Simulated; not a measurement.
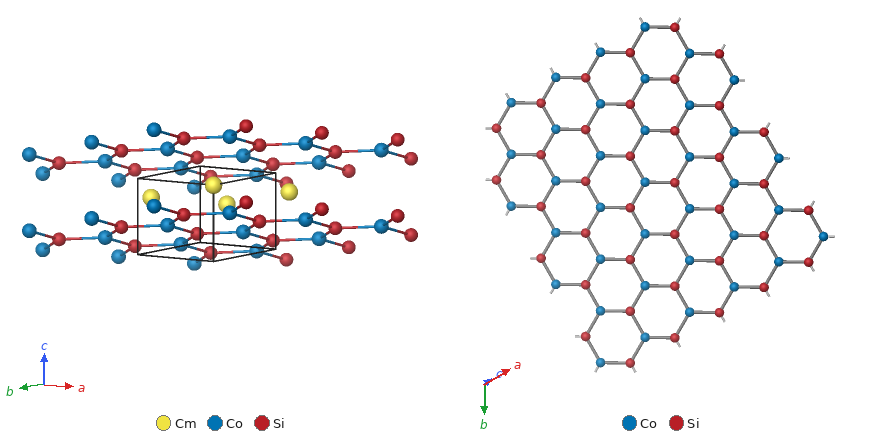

Left: the structure. Right: its underlying net. Nodes are coloured by element. One layer is drawn. Edges to nodes outside the piece are drawn as stubs.

The compound is CmCoSi (space group P-6m2, No. 187), taken as coordinates from a relaxation at fixed volume with the program, DFT PBEsol, scalar-relativistic, plane waves, PAW; the starting structure was generated, so it need not be a known form of this composition.

Bonds are taken as Co–Si below 2.6 Å; Cm is left out of the net, as the electropositive filling of the structure. The graph is simplified in the usual way: terminal and isolated atoms are pruned, two-connected atoms become edges.

The result is a uninodal 3-connected, two-periodic (layers) net: Co and Si are 3-connected nodes. It is the hcb net, known from graphene. The layers lie parallel to (001).

| node | links | point symbol | coordination sequence |
| --- | --- | --- | --- |
| Co and Si | 3 | 6³ | 3 6 9 12 15 |

A run of the PBEsol fixed-volume relaxation behind this (3 atoms in its input) took 50 s on 4 threads (processor not recorded). Command: `dft run input.yaml --threads 4 --pin off --max-ram 4096MiB --backend cpu --events-out ev --progress --plain --runs-dir out`. The program was a development build.
